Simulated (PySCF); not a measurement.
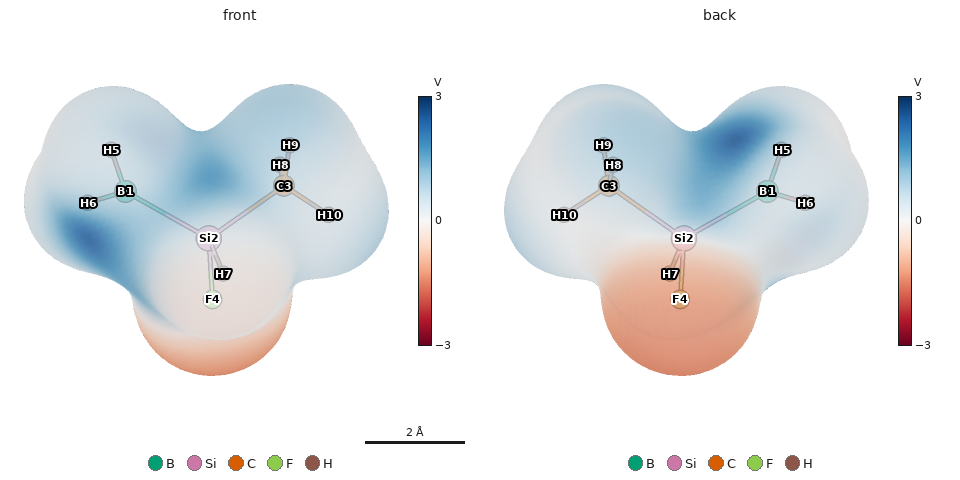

*CH6BFSi. The molecular electrostatic potential painted on the density surface at 0.002 e/bohr³, seen from the front and from behind; red is negative and blue positive.*

Geometry: GFN2-xTB.

Theory: PySCF, PBE0/pcSseg-1, SCF density, gas phase, non-relativistic.

```yaml
atoms:
  - { symbol: B, position_ang: [1.8041, -0.2950, -0.2715] }
  - { symbol: Si, position_ang: [0.1417, 0.6854, 0.0043] }
  - { symbol: C, position_ang: [-1.3763, -0.4412, 0.2693] }
  - { symbol: F, position_ang: [-0.2431, 1.5659, -1.3171] }
  - { symbol: H, position_ang: [2.3033, -0.8933, 0.6004] }
  - { symbol: H, position_ang: [2.3434, -0.3313, -1.3081] }
  - { symbol: H, position_ang: [0.1064, 1.7338, 1.0343] }
  - { symbol: H, position_ang: [-1.4994, -1.1392, -0.5552] }
  - { symbol: H, position_ang: [-1.2824, -1.0241, 1.1803] }
  - { symbol: H, position_ang: [-2.2887, 0.1436, 0.3406] }
```

> Describe the electrostatic potential map.

The most negative region (about −1.4 V, or −32 kcal/mol for a unit charge) lies over F4, the most positive (about +2.4 V, or +55 kcal/mol for a unit charge) over B1.

> What dipole moment does the calculation give?

Its dipole moment is 2.05 D.

Time and hardware: the PBE0/pcSseg-1 NMR shielding run behind this (10 atoms in its input) took 10 s (wall time) on one thread of Arm Neoverse V1, with a peak memory of 0.47 GiB. The host was shared with other jobs.
